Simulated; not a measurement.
## Electronic structure of C4H6F8O3Ru (SMILES [OH2]->[Ru]12(<-[OH2])(<-[OH2])(<-[C](F)(F)=[C]->1(F)F)<-[C](F)(F)=[C]->2(F)F) in real space

```xyz
22

C     1.4785   -0.3792    1.1489
C     2.0391    0.3428    0.0166
C    -1.3905   -0.6626    1.1272
C    -2.0655   -0.0564   -0.0107
F     1.7965   -1.7381    1.2094
F     1.5337    0.1230    2.4021
F     2.9285   -0.3102   -0.8097
F     2.5238    1.6212    0.2536
F    -1.5581   -0.1875    2.3812
F    -1.4419   -2.0580    1.1797
F    -2.7877    1.1065    0.2263
F    -2.8071   -0.8608   -0.8481
O     0.1921   -1.8622   -1.0047
O    -0.2083    2.0572    0.7243
O    -0.0825    1.0353   -2.2630
Ru   -0.0087    0.1072   -0.1272
H    -0.5322   -2.3479   -0.5442
H     0.9959   -2.1955   -0.5411
H    -1.0557    2.4448    0.4213
H     0.5250    2.6216    0.4036
H    -0.8055    0.5247   -2.6780
H     0.7308    0.6740   -2.6675
```

Geometry: PBE-D3(BJ)/def2-SVP; core potentials replace the inner electrons of Ru.

All numbers below come from an electronic-structure code, isolated molecule in a Gaussian basis; Kohn-Sham density functional theory, functional PBE0.

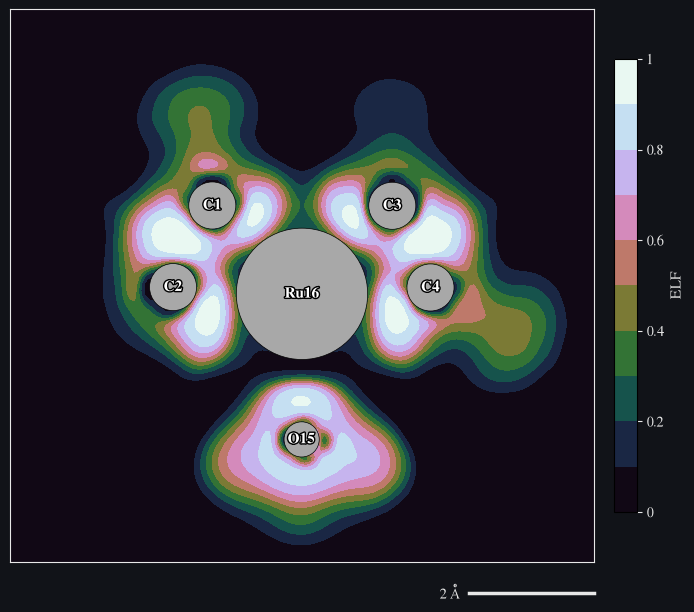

Figure 1. Electron localisation function on the plane of atoms C2, Ru16 and O15. Grey discs cover the atomic cores.

Q: Read the bonding off the picture.

A:
- Atoms in the plane: C, O and Ru.
- C–C (1.46 Å): the ELF peaks at about 0.95 between the atoms; a covalent bond.
- C–Ru (2.02 Å): the ELF peaks at about 0.85 in the valence shell of C, 0.7 Å from its nucleus, and is about 0.35 at the midpoint.
- C–Ru (2.07 Å): the ELF peaks at about 0.85 in the valence shell of C, 0.7 Å from its nucleus, and is about 0.30 at the midpoint.

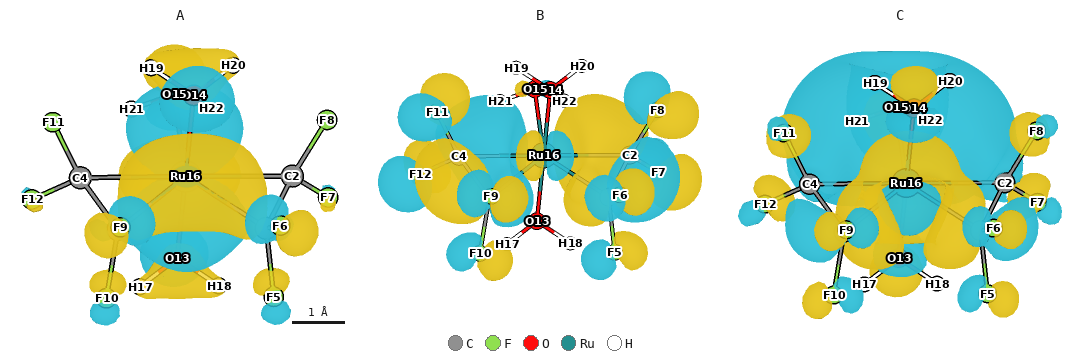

Figure 2. Three frontier orbitals at ±0.06 Å⁻³ᐟ² (yellow and cyan are the two phases), in no order.

Q: Which picture is the HOMO−1, the HOMO and the LUMO?

A: A is the HOMO−1 (−6.77 eV). It lies mainly on Ru16 (about 80 %). B is the HOMO (−6.33 eV). By Hirshfeld shares it lies mainly on C2 (about 20 %), C4 (about 20 %), Ru16 (about 10 %), C1 (about 5 %), C3 (about 5 %), F7 (about 5 %) and F12 (about 5 %). C is the LUMO (−0.94 eV). Its weight (Hirshfeld) is mainly on Ru16 (about 40 %), O15 (about 10 %), H21 (about 10 %) and H22 (about 10 %).

Q: What is the HOMO–LUMO gap?

A: 5.39 eV between the orbital energies.

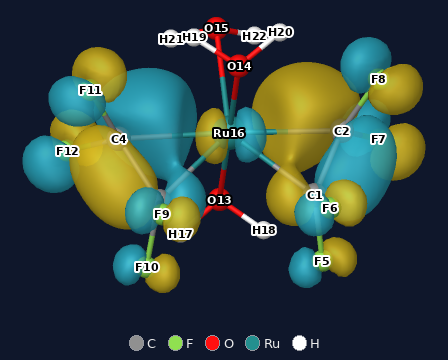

Figure 3. The HOMO at ±0.1 Å⁻³ᐟ² (yellow and cyan are the two phases), seen at a tilt.

Q: Describe this orbital and give its energy.

A: By Hirshfeld shares it lies mainly on C2 (about 20 %), C4 (about 20 %), Ru16 (about 10 %), C1 (about 5 %), C3 (about 5 %), F7 (about 5 %) and F12 (about 5 %). Its energy is −6.33 eV.

Run time: the run behind this (22 atoms in its input) took 4.5 s (wall time) on 8 threads of Intel Xeon 6975P-C (Granite Rapids). The command was `dft run input.yaml --threads 8 --pin off --max-ram 27840MiB --events-out events.jsonl --progress --plain --runs-dir runs`. The host was shared, and the program was a development build.
